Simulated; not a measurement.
# MoSe: magnetic states, part 3 of 3

This session on MoSe sets out to relax the cell, then find which magnetic order is lowest, then follow the energy without spin against volume.

DFT PBEsol, scalar-relativistic, plane waves, PAW. Earlier steps stand in the parts before.

## (5) Start: antiferromagnetic, doubled cell, propagation vector (0, 0, 1/2)

input.yaml

```yaml
crystal:
  lattice:
    - [3.107232486, 0.0, 0.0]
    - [0.0, 3.107232486, 0.0]
    - [0.0, 0.0, 6.214464972]
  atoms:
    - { symbol: Mo, position: [0.0, 0.0, 1.0], spin: 2.0 }
    - { symbol: Se, position: [0.5, 0.5, 0.25] }
    - { symbol: Mo, position: [0.0, 0.0, 0.5], spin: -2.0 }
    - { symbol: Se, position: [0.5, 0.5, 0.75] }
basis:
  ecutwfc: 420
kpoints:
  mp_grid: { grid: [14, 14, 7] }
hamiltonian:
  xc: pbesol
scf:
  occupations: { method: gaussian, width: 0.1 }
  lower_state_search: "off"
output:
  forces: true
  stress: true
  eigenvalues: true
  populations: true
magnetization:
  spin_polarized: true
```

Run with:

```sh
$ dft run input.yaml --threads 1 --pin off --max-ram 2560MiB --backend cpu --events-out ev --progress --plain --runs-dir out
```

Standard output (excerpt; [...] marks lines left out):

```text
Warning: RAYON_NUM_THREADS=1 ignored (pool sized by the plan → 1); use --threads N
[...]
Pseudopotentials: kind: paw
Pseudopotential: Mo, paw, valence charge 14, recommended cutoff 420 eV (normal), Mo.paw
Pseudopotential: Se, paw, valence charge 16, recommended cutoff 420 eV (normal), Se.paw
Functional definition: PBEsol
[...]
Crystal: 4 atoms, lattice volume = 60.000 Å³
Basis set: ecut = 420 eV, 1173 PW (Γ), exchange–correlation on 48×48×90 points (8 copies of the dense FFT grid, shifted against one another)
[...]
WARN: the starting moments were not kept: the SCF closed with an absolute magnetisation of 4.8e-6 μB, where they sum to 4 μB in size (2 sites). That is at most 0.1 of that sum. Measured as dr2_m measures the in/out step, that magnetisation stands 3.4e-12 eV from none, at or under the [...]
  atom   2  Se     0.00000000     0.00000000    -0.00000154
  atom   3  Mo    -0.00000000     0.00000000     0.00000000
  atom   4  Se     0.00000000     0.00000000     0.00000154
[...]
--- Stress (GPa, compression-positive) ---
        0.000959       0.000000       0.000000
        0.000000       0.000959       0.000000
        0.000000       0.000000       0.000978
  P = ⅓ Tr σ = 0.0010 GPa (0.010 kbar)
--- Band table (eV; the first three rows and the last of 288) ---
[...]
--- Löwdin populations: 4 sites ---
  site symbol       q [e]    m [muB]
     0     Mo     14.0108    -0.0000
     1     Se     15.8233    -0.0000
     2     Mo     14.0108     0.0000
     3     Se     15.8233    -0.0000
  spilling = 0.005531 (of n_electrons = 60.000000)
```

Run time: 63 s. Hardware: 1 thread of Intel Xeon Platinum 8259CL at 2.50GHz (Skylake/Cascade Lake), shared host; peak memory 0.74 GiB.

Result: -5160.8584 eV/atom at zero smearing, pressure 0.00 GPa and no gap on the mesh. The moments have vanished. The log warns that the starting moments were lost.

## (6) Which state is lowest

All runs keep the base geometry. A propagation vector, in units of the reciprocal vectors, doubles the cell. Energies are extrapolated to zero smearing. The moments by site are integrated in spheres around the atoms, sized by the neighbour distance.

```tsv
start	ends	energy above the lowest (meV/atom)	site moments (μB)	gap on the mesh (eV)	pressure (GPa)	CPU time
no spin	non-magnetic (imposed)	0.00	none	metal	0.0	22 s
large parallel starting moments	non-magnetic	0.00	none over 0.05	metal	0.0	17 s
antiferromagnetic, doubled cell, propagation vector (0, 0, 1/2)	non-magnetic	0.00	none over 0.05	metal	0.0	63 s
```

## (7) V/V0 = 1.06, start: no spin polarisation

input.yaml

```yaml
crystal:
  lattice:
    - [3.168174085, 0.0, 0.0]
    - [0.0, 3.168174085, 0.0]
    - [0.0, 0.0, 3.168174085]
  atoms:
    - { symbol: Mo, position: [0.0, 0.0, 0.0] }
    - { symbol: Se, position: [0.5, 0.5, 0.5] }
basis:
  ecutwfc: 420
kpoints:
  mp_grid: { grid: [14, 14, 14] }
hamiltonian:
  xc: pbesol
scf:
  occupations: { method: gaussian, width: 0.1 }
  lower_state_search: "off"
output:
  forces: true
  stress: true
  eigenvalues: true
```

Run with:

```sh
$ dft run input.yaml --threads 1 --pin off --max-ram 2560MiB --backend cpu --events-out ev --progress --plain --runs-dir out
```

Standard output (excerpt; [...] marks lines left out):

```text
Warning: RAYON_NUM_THREADS=1 ignored (pool sized by the plan → 1); use --threads N
[...]
[... 4 set-up lines as earlier in the session ...]
[...]
Crystal: 2 atoms, lattice volume = 31.800 Å³
[...]
--- Stress (GPa, compression-positive) ---
      -10.356226       0.000000       0.000000
        0.000000     -10.356226      -0.000000
        0.000000       0.000000     -10.356226
  P = ⅓ Tr σ = -10.3562 GPa (-103.562 kbar)
--- Band table (eV; the first three rows and the last of 120) ---
  k-point 0: bands = ["-42.4861", "-30.5207", "-30.5207", "-30.5147", "-30.5147", "-30.5147", "-16.5041", "-16.5041", "-16.5041", "2.1430", "15.0867", "15.0867", "16.7185", "16.7185", "16.7185", "19.1656", "19.1656", "19.1656", "21.6242"]
[...]
```

Run time: 7.7 s. Hardware: 1 thread of Intel Xeon Platinum 8259CL at 2.50GHz (Skylake/Cascade Lake), shared host; peak memory 0.42 GiB.

This run gives -5160.8276 eV/atom at zero smearing, pressure -10.36 GPa and no gap on the mesh.

## (8) V/V0 = 1.12, start: no spin polarisation

input.yaml, as its differences from that of step 7:

```diff
@@ -2,5 +2,5 @@
   lattice:
-    - [3.168174085, 0.0, 0.0]
-    - [0.0, 3.168174085, 0.0]
-    - [0.0, 0.0, 3.168174085]
+    - [3.2268572713, 0.0, 0.0]
+    - [0.0, 3.2268572713, 0.0]
+    - [0.0, 0.0, 3.2268572713]
   atoms:
```

Run with:

```sh
$ dft run input.yaml --threads 1 --pin off --max-ram 2560MiB --backend cpu --events-out ev --progress --plain --runs-dir out
```

Standard output (excerpt; [...] marks lines left out):

```text
Warning: RAYON_NUM_THREADS=1 ignored (pool sized by the plan → 1); use --threads N
[...]
[... 4 set-up lines as earlier in the session ...]
[...]
Crystal: 2 atoms, lattice volume = 33.600 Å³
[...]
--- Stress (GPa, compression-positive) ---
      -17.654959       0.000000       0.000000
       -0.000000     -17.654959       0.000000
        0.000000      -0.000000     -17.654959
  P = ⅓ Tr σ = -17.6550 GPa (-176.550 kbar)
--- Band table (eV; the first three rows and the last of 120) ---
  k-point 0: bands = ["-43.7324", "-31.6459", "-31.6459", "-31.6409", "-31.6409", "-31.6409", "-17.7502", "-17.7502", "-17.7502", "1.3438", "14.1649", "14.1649", "15.5318", "15.5318", "15.5318", "17.9110", "17.9110", "17.9110", "19.8551"]
[...]
```

Wall time 3.8 s (1 thread of Intel Xeon Platinum 8259CL at 2.50GHz (Skylake/Cascade Lake), shared host); peak memory 0.42 GiB.

Read-out: -5160.7476 eV/atom at zero smearing, pressure -17.65 GPa and no gap on the mesh.

## (9) V/V0 = 1.2, start: no spin polarisation

input.yaml, as its differences from that of step 8:

```diff
@@ -2,5 +2,5 @@
   lattice:
-    - [3.2268572713, 0.0, 0.0]
-    - [0.0, 3.2268572713, 0.0]
-    - [0.0, 0.0, 3.2268572713]
+    - [3.3019272277, 0.0, 0.0]
+    - [0.0, 3.3019272277, 0.0]
+    - [0.0, 0.0, 3.3019272277]
   atoms:
@@ -21 +21,5 @@
   eigenvalues: true
+  write_density: true
+  write_potential: true
+  elf: true
+  volumetric_format: npy
```

Run with:

```sh
$ dft run input.yaml --threads 1 --pin off --max-ram 2560MiB --backend cpu --events-out ev --progress --plain --runs-dir out
```

Standard output (excerpt; [...] marks lines left out):

```text
Warning: RAYON_NUM_THREADS=1 ignored (pool sized by the plan → 1); use --threads N
[...]
[... 4 set-up lines as earlier in the session ...]
[...]
Crystal: 2 atoms, lattice volume = 36.000 Å³
[...]
--- Stress (GPa, compression-positive) ---
      -24.039611       0.000000       0.000000
        0.000000     -24.039611      -0.000000
        0.000000       0.000000     -24.039611
  P = ⅓ Tr σ = -24.0396 GPa (-240.396 kbar)
--- Band table (eV; the first three rows and the last of 120) ---
  k-point 0: bands = ["-45.2138", "-32.9787", "-32.9787", "-32.9748", "-32.9748", "-32.9748", "-19.2306", "-19.2306", "-19.2306", "0.3935", "13.0607", "13.0607", "14.1335", "14.1335", "14.1335", "16.4201", "16.4201", "16.4201", "17.7950"]
[...]
```

It took 5.1 s on 1 thread of Intel Xeon Platinum 8259CL at 2.50GHz (Skylake/Cascade Lake), shared host; peak memory 0.43 GiB.

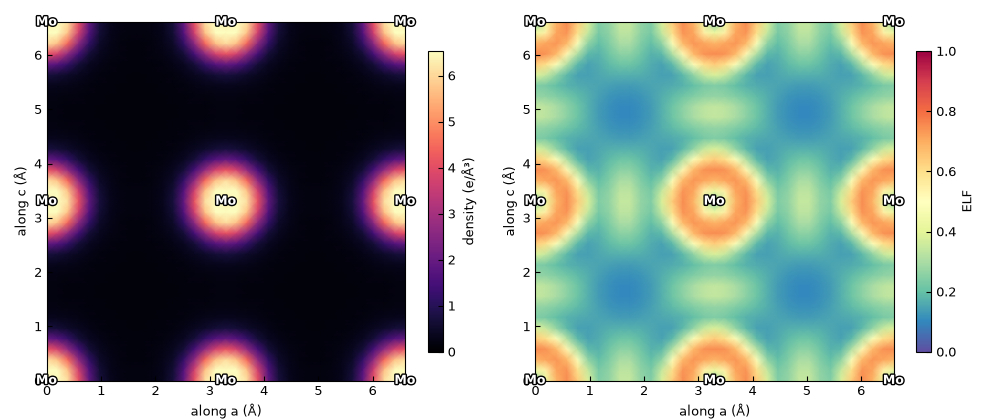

Density (left) and ELF (right) in a lattice plane of the grid's cell (edges 3.30 and 3.30 Å, at 0.000 of the third edge), which holds Mo. Only atoms in the plane are labelled. Both are smooth fields of the valence electrons: close to the nuclei they are not physical.

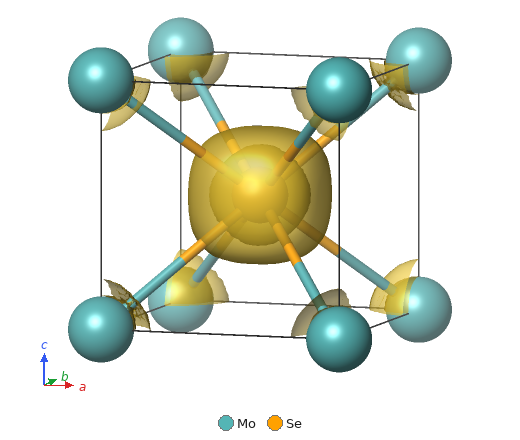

Surface of ELF = 0.72, drawn in one cell.

The highest ELF values outside the cores: 0.78 in the shell around Se, 0.8 Å from Se.

Read-out: -5160.5892 eV/atom at zero smearing, pressure -24.04 GPa and no gap on the mesh.

## (10) V/V0 = 1.3, start: no spin polarisation

input.yaml, as its differences from that of step 9:

```diff
@@ -2,5 +2,5 @@
   lattice:
-    - [3.3019272277, 0.0, 0.0]
-    - [0.0, 3.3019272277, 0.0]
-    - [0.0, 0.0, 3.3019272277]
+    - [3.3912114212, 0.0, 0.0]
+    - [0.0, 3.3912114212, 0.0]
+    - [0.0, 0.0, 3.3912114212]
   atoms:
@@ -21,5 +21 @@
   eigenvalues: true
-  write_density: true
-  write_potential: true
-  elf: true
-  volumetric_format: npy
```

Run with:

```sh
$ dft run input.yaml --threads 1 --pin off --max-ram 2560MiB --backend cpu --events-out ev --progress --plain --runs-dir out
```

Standard output (excerpt; [...] marks lines left out):

```text
Warning: RAYON_NUM_THREADS=1 ignored (pool sized by the plan → 1); use --threads N
[...]
[... 4 set-up lines as earlier in the session ...]
[...]
Crystal: 2 atoms, lattice volume = 39.000 Å³
[...]
--- Stress (GPa, compression-positive) ---
      -28.383786      -0.000000       0.000000
        0.000000     -28.383786      -0.000000
        0.000000       0.000000     -28.383786
  P = ⅓ Tr σ = -28.3838 GPa (-283.838 kbar)
--- Band table (eV; the first three rows and the last of 120) ---
  k-point 0: bands = ["-46.8235", "-34.4166", "-34.4166", "-34.4136", "-34.4136", "-34.4136", "-20.8394", "-20.8394", "-20.8394", "-0.6429", "11.8467", "11.8467", "12.6287", "12.6287", "12.6287", "14.7985", "14.7985", "14.7985", "15.6112"]
[...]
```

Run time: 4.2 s. Hardware: 1 thread of Intel Xeon Platinum 8259CL at 2.50GHz (Skylake/Cascade Lake), shared host; peak memory 0.43 GiB.

Read-out: -5160.3405 eV/atom at zero smearing, pressure -28.38 GPa and no gap on the mesh.

## (11) Summary: the volume

The cell is scaled evenly at fixed fractional positions; V0 is the volume of the base cell. Start: no spin polarisation.

```tsv
V/V0	energy above the lowest (meV/atom)	pressure (GPa)
1.06	0.00	-10.4
1.12	79.9	-17.7
1.20	238	-24.0
1.30	487	-28.4
```

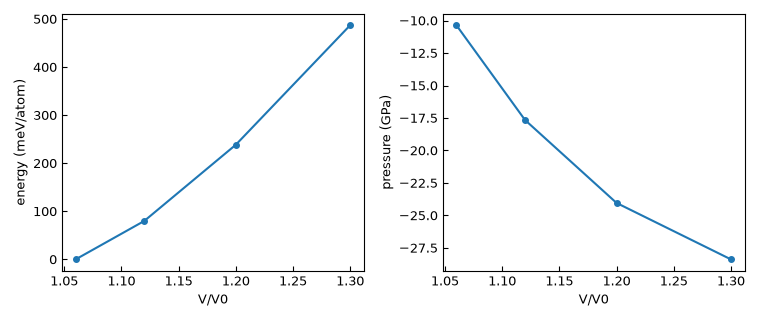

Energy above the lowest point and pressure against volume.

## (12) Outcome

The summary covers parts 1 to 3. Changes of volume or cell count from the first structure of part 1.

| quantity | value |
| --- | --- |
| relaxed cell | a = 3.107 Å, b = 3.107 Å, c = 3.107 Å, α = 90.00°, β = 90.00°, γ = 90.00° |
| space group (0.01 Å) | Pm-3m (No. 221) |
| volume | 15.00 Å³/atom |
| formation energy (elements from runs with the same settings, not shown) | -0.02 eV/atom |
| magnetic state | non-magnetic from all starts in the table |
| lowest point, start “no spin polarisation” | V/V0 = 1.06 |

In words: The cell shrank by 2.6 % in volume on relaxing. No start in the table keeps a moment. For the start “no spin polarisation” the lowest point lies at V/V0 = 1.06, the smallest volume tried; all points are expanded cells, and the minimum lies below them.
